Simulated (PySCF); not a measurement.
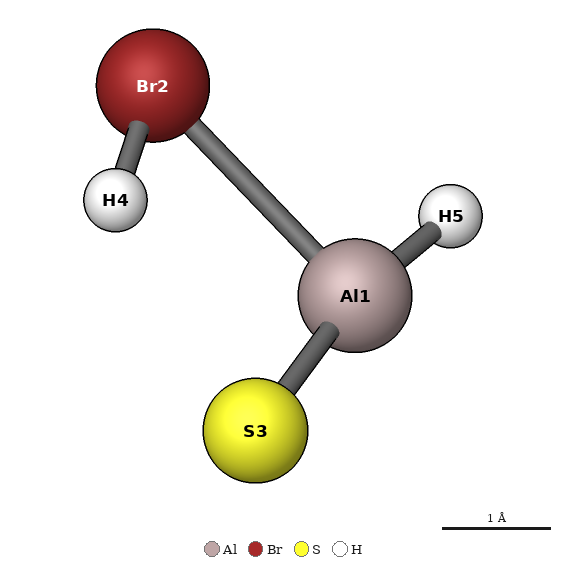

The picture comes from a calculation with PySCF.

Orthographic view with a scale bar. Geometry: start.

Give an XYZ file in the frame of the picture: x to the right, y up, z towards the viewer, origin at the mean of the atomic positions.

```xyz
5
AlBrH2S
Al   0.83  -0.46  -0.24
Br  -1.05   1.49  -0.24
S   -0.10  -1.72   1.11
H   -1.40   0.42   0.63
H    1.72   0.27  -1.26
```

Timing: the PBE0-D4/def2-SVP run behind this (5 atoms in its input) took 73 s of wall time on 4 threads of AMD EPYC. The host was shared with other jobs.
